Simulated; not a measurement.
CH₅BClN: several calculations on one system

## 1. Relaxation

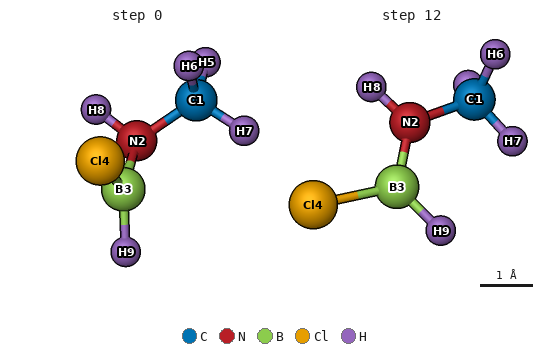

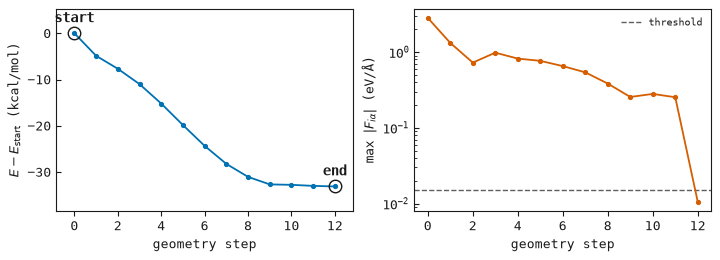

First and last geometry of a relaxation of CH5BClN, with the history of the run. Style: ball-and-stick. Shown from a free direction.

The run was meant to prepare an end point of a later path (torsion) calculation, from a guessed geometry; whether the relaxed structure still is that end point isn't judged here.

Theory: RKS revPBE-D4/cc-pVDZ. Settings: no spin polarisation; force threshold 0.015 eV/Å; at most 40 steps.

Question: What do the curves and the structures tell?

Answer: It converged. Cl4 moves most after the best rigid fit: 1.68 Å. By element the largest moves are Cl 1.68 Å, H 0.97 Å, N 0.81 Å, B 0.13 Å, C 0.13 Å. Near-neighbour distances that change, for instance: N2–B3 1.524 → 1.398 Å, C1–H6 1.186 → 1.111 Å, B3–Cl4 1.761 → 1.797 Å, C1–N2 1.425 → 1.459 Å. Bond angles that change, for instance: C1–N2–B3 110.9° → 126.3°, B3–N2–H8 107.8° → 119.0°, C1–N2–H8 108.9° → 114.7°. The energy falls by 33.1 kcal/mol in 12 geometry steps. The largest force component goes from 2.8 to 0.011 eV/Å.

| step | E − E(0), kcal/mol | largest force component, eV/Å |
| --- | --- | --- |
| 0 | 0.00 | 2.8268 |
| 1 | -4.87 | 1.3239 |
| 2 | -7.67 | 0.7272 |
| 3 | -10.99 | 0.9839 |
| 4 | -15.20 | 0.8219 |
| 5 | -19.85 | 0.7671 |
| 6 | -24.35 | 0.6542 |
| 7 | -28.24 | 0.5409 |
| 8 | -31.05 | 0.3847 |
| 9 | -32.68 | 0.2559 |
| 10 | -32.77 | 0.2808 |
| 11 | -33.00 | 0.2539 |
| 12 | -33.12 | 0.0106 |

## 2. Relaxation

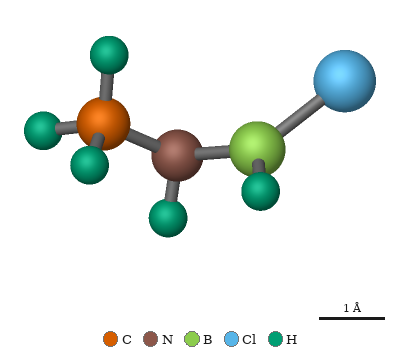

This is the input geometry for a relaxation of CH5BClN. Style: ball-and-stick. Shown face on.

The run was meant to prepare an end point of a later path (torsion) calculation, from a guessed geometry; whether the relaxed structure still is that end point isn't judged here.

These are results of RKS revPBE-D4/cc-pVDZ, not measurements.

The input:
```yaml
crystal:
  periodic: [false, false, false]
  atoms:
    - { symbol: C, position_ang: [0.3969, 0.4811, -0.9137] }
    - { symbol: "N", position_ang: [0.2175, -0.7457, -0.2104] }
    - { symbol: B, position_ang: [-0.1451, -0.4896, 1.2477] }
    - { symbol: Cl, position_ang: [0.90988, -0.91727, 2.59122] }
    - { symbol: H, position_ang: [0.6127, 0.3139, -2.0024] }
    - { symbol: H, position_ang: [-0.6081, 1.1116, -0.9115] }
    - { symbol: H, position_ang: [1.1908, 1.1454, -0.4839] }
    - { symbol: H, position_ang: [-0.5409, -1.2551, -0.6313] }
    - { symbol: H, position_ang: [-1.203, 0.09519, 1.51925] }
basis:
  gaussian: { orbitals: cc-pVDZ }
hamiltonian:
  xc: revpbe
  dispersion: d4
relax:
  f_tol: 0.015
  max_steps: 40
```

Run as
```bash
dft run input.yaml --threads 1 --pin off --max-ram 2048MiB --backend cpu --events-out ev --progress --plain --runs-dir out
```

**Where does the relaxation end?**

Over 13 accepted moves (14 points after the start) the energy falls by 1.465 eV. The largest force component goes from 2.9 to 0.0031 eV/Å. The line search rejected the trial step at point 10 of the run, counted from 0. The atom that moves furthest after the best rigid fit is H9 (1.52 Å). By element the largest moves are H 1.52 Å, Cl 1.02 Å, N 0.73 Å, B 0.19 Å, C 0.09 Å. Near-neighbour distances that change, for instance: N2–B3 1.524 → 1.400 Å, C1–H6 1.186 → 1.111 Å, B3–Cl4 1.761 → 1.796 Å, C1–N2 1.425 → 1.460 Å. Among the angles between lasting bonds that change: C1–N2–B3 110.9° → 129.3°, B3–N2–H8 107.8° → 116.6°, C1–N2–H8 108.9° → 114.1°.

The structure at the end:

```xyz
9

C     0.4673    0.5376   -0.9278
N    -0.3699   -0.3289   -0.1040
B    -0.2454   -0.6539    1.2517
Cl    1.0933    0.0229    2.2396
H     0.9047   -0.0211   -1.7824
H    -0.1159    1.3906   -1.3358
H     1.2920    0.9395   -0.3128
H    -1.1559   -0.7491   -0.6053
H    -1.0395   -1.3980    1.7817
```

The end point in the same view:

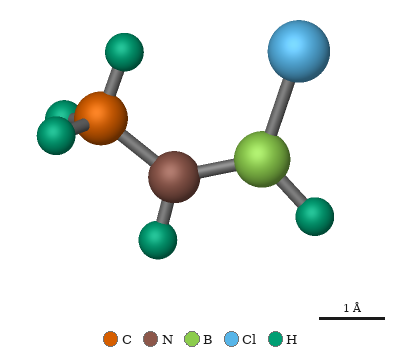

## 3. Path

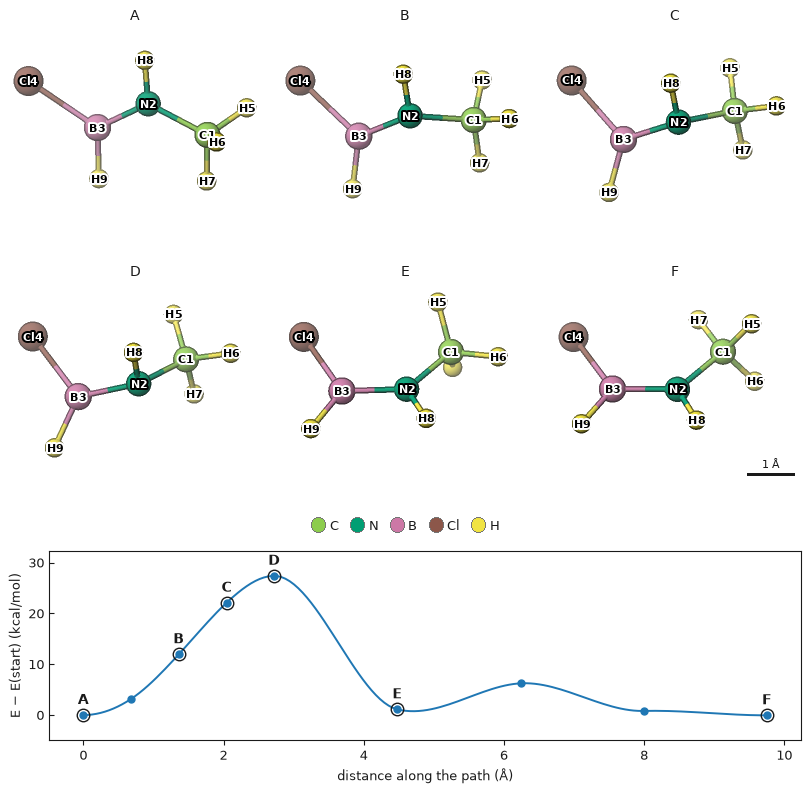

A search for the minimum-energy path of CH5BClN by the nudged elastic band. Images are numbered from 0 (start) to 8 (end). Frames A to F are images 0, 2, 3, 4, 5, 8. Style: ball-and-stick. Shown at a tilt.

Theory: RKS revPBE-D4/cc-pVDZ. Run with 7 movable images; climbing image; force threshold 0.03 eV/Å; iteration limit 60; starting path by image-dependent pair potential.

Read off the barrier and say what moves.

Answer. The barrier is about 27.4 kcal/mol in both directions, with image 4 at the top; the ends have nearly the same energy. The profile has 2 maxima (images 4, 6) with a dip at image 5 (+1.1 kcal/mol), so the process runs in steps. The path has more than one stage, and so few images may leave a stage unresolved. No bond forms or breaks between the ends. Bond angles that change up to the highest image, for instance: C1–N2–B3 126.3° → 115.1°, B3–N2–H8 119.0° → 109.5°. The band converged in 32 iterations. The largest component of the band force went from 1.7 to 0.03 eV/Å. The climbing image converged on the top of the path. Its vibrational analysis gives one imaginary mode (382i cm⁻¹), as a transition state must have.

The run took roughly 10 core-minutes on a shared host.
